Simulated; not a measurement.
**[CF2]+ (SMILES F[C+]F): RPA@PBE/cc-pVTZ**

Aim: the energy change on altering one bond length of [CF2]+ at RPA@PBE/cc-pVTZ, from 2 runs. 

The calculation is run with an electronic-structure code.

1 further run of the same task is left out (set aside as unsound or not needed).

### Step 1. The structure to begin with

[CF2]+: 3 atoms, total charge +1, spin state doublet. SMILES: `F[C+]F`. The shape is that of a PBE0-D4/def2-TZVP optimisation.

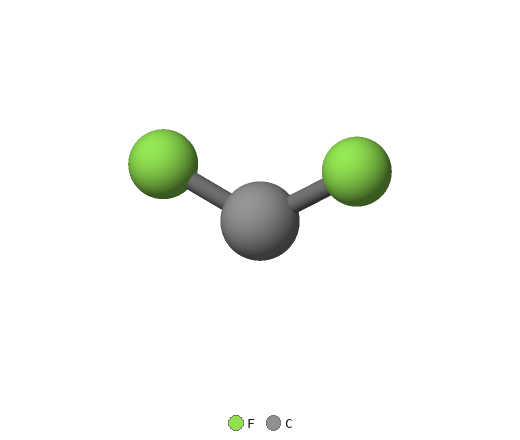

The structure, seen from a chosen angle (fluorine green, carbon grey).

### Step 2. A single-point energy at RPA@PBE/cc-pVTZ

File in.yaml:

```yaml
crystal:
  periodic: [false, false, false]
  atoms:
    - {symbol: F, position_ang: [0.379110, 0.972980, 0.316190]}
    - {symbol: C, position_ang: [0.275710, -0.221360, 0.127270]}
    - {symbol: F, position_ang: [-0.654830, -0.751620, -0.443470]}
basis:
  gaussian:
    orbitals: cc-pVTZ
total_charge: 1
magnetization:
  spin_polarized: true
  initial_magnetization: 1
hamiltonian:
  xc: pbe
correlation:
  method: rpa
  frozen_orbitals: {C: 1, F: 1}
accuracy: high
```

Launch:

```sh
$ dft run in.yaml --threads 1 --pin off --max-ram 3480MiB --events-out events.jsonl --progress --plain --runs-dir runs
```

What it wrote:

```text
Warning: RAYON_NUM_THREADS=1 ignored (pool sized by the plan → 1); use --threads N
Functional definition: PBE
  name "PBE"
  parameter kappa = 0.804
  parameter beta = 0.06672455060314922
  exchange = pbe_x(kappa = kappa, mu = beta*pi^2/3)
  correlation = pbe_c(beta = beta)
1443 factors; integrals over basis functions are off by at most 3.3e-9 eV
mean field evaluation 1: about -6446.0902 eV, gradient 5.6e1 eV
mean field evaluation 2: about -6446.0817 eV, gradient 5.6e1 eV
mean field evaluation 4: about -6452.4629 eV, gradient 1.5e1 eV
mean field evaluation 8: about -6453.3681 eV, gradient 5.2e-1 eV
mean field evaluation 16: about -6453.3689 eV, gradient 5.8e-5 eV
mean field evaluation 32: about -6408.2344 eV, gradient 4.8e1 eV
mean field -6453.36890198 eV, -237.1569328973 hartree, gradient 1.2e-8 eV, S^2 0.752673; 0 other end points of the search recorded, 0 dependent functions left out
3 core orbitals not correlated: weight in the atoms' cores, before any rotation towards them, 1.000 or more for the frozen orbitals, at most 0.000 for the correlated occupied ones
reference -6430.98284092 eV, -236.3342603271 hartree; 9, 8 occupied and 78, 79 virtual orbitals, 1443 factors
Total energy: -6456.18424735 eV, -237.2603949312 hartree
```

Run time: 6.3 s. Hardware: 1 thread of Arm Neoverse V1, shared host; peak memory 0.24 GiB.

### Step 3. The distorted shape at the same level

File input.yaml:

```yaml
crystal:
  periodic: [false, false, false]
  atoms:
    - {symbol: F, position_ang: [1.123558, 1.397197, 0.772792]}
    - {symbol: C, position_ang: [1.020158, 0.202857, 0.583872]}
    - {symbol: F, position_ang: [-0.654830, -0.751620, -0.443470]}
basis:
  gaussian: {orbitals: cc-pVTZ}
total_charge: 1
magnetization: {spin_polarized: true, initial_magnetization: 1}
hamiltonian: {xc: {name: PBE}}
correlation: {method: rpa, frozen_orbitals: {C: 1, F: 1}}
accuracy: high
```

Launch:

```sh
$ dft run input.yaml --threads 1 --pin off --max-ram 3480MiB --events-out events.jsonl --progress --plain --runs-dir runs
```

What it wrote:

```text
Warning: RAYON_NUM_THREADS=1 ignored (pool sized by the plan → 1); use --threads N
Functional definition: PBE
  name "PBE"
  parameter kappa = 0.804
  parameter beta = 0.06672455060314922
  exchange = pbe_x(kappa = kappa, mu = beta*pi^2/3)
  correlation = pbe_c(beta = beta)
1357 factors; integrals over basis functions are off by at most 3.6e-9 eV
mean field evaluation 1: about -6428.2371 eV, gradient 7.7e1 eV
mean field evaluation 2: about -6428.2318 eV, gradient 7.7e1 eV
mean field evaluation 4: about -6417.2668 eV, gradient 8.9e1 eV
mean field evaluation 8: about -6449.7584 eV, gradient 8.3e-1 eV
mean field evaluation 16: about -6449.7602 eV, gradient 3.5e-3 eV
mean field evaluation 32: about -6449.7602 eV, gradient 3.9e-9 eV
mean field evaluation 64: about -6449.5925 eV, gradient 2.8e-8 eV
mean field evaluation 96: about -6449.7581 eV, gradient 1.1e-1 eV
mean field evaluation 128: about -6325.1292 eV, gradient 1.2e2 eV
mean field -6449.76016894 eV, -237.0243144041 hartree, gradient 3.6e-9 eV, S^2 0.754309; 8 other end points of the search recorded, 0 dependent functions left out
3 core orbitals not correlated: weight in the atoms' cores, before any rotation towards them, 1.000 or more for the frozen orbitals, at most 0.000 for the correlated occupied ones
reference -6427.93842031 eV, -236.2223799334 hartree; 9, 8 occupied and 78, 79 virtual orbitals, 1357 factors
Total energy: -6453.32709509 eV, -237.1553965222 hartree
```

It took 21 s on 1 thread of Arm Neoverse V1, shared host; peak memory 0.28 GiB.

### Step 4. Outcome

At RPA@PBE/cc-pVTZ, 3 core orbitals frozen:

| quantity | value |
| --- | --- |
| first shape: total energy | -237.26039 Eh |
| first shape: RPA correlation energy (valence) | -926.1 mEh |
| first shape: ⟨S²⟩ of the reference determinant | 0.753 |
| distorted shape: total energy | -237.15540 Eh |
| distorted shape: RPA correlation energy (valence) | -933.0 mEh |
| distorted shape: ⟨S²⟩ of the reference determinant | 0.754 |
| energy change with the C2–F3 bond stretched from 1.214 to 2.185 Å | 2.857 eV |

**Reading.** With the C2–F3 bond stretched from 1.214 to 2.185 Å the energy rises by 2.86 eV (66 kcal/mol). The first shape isn't relaxed at this level, so the change isn't measured from a minimum.
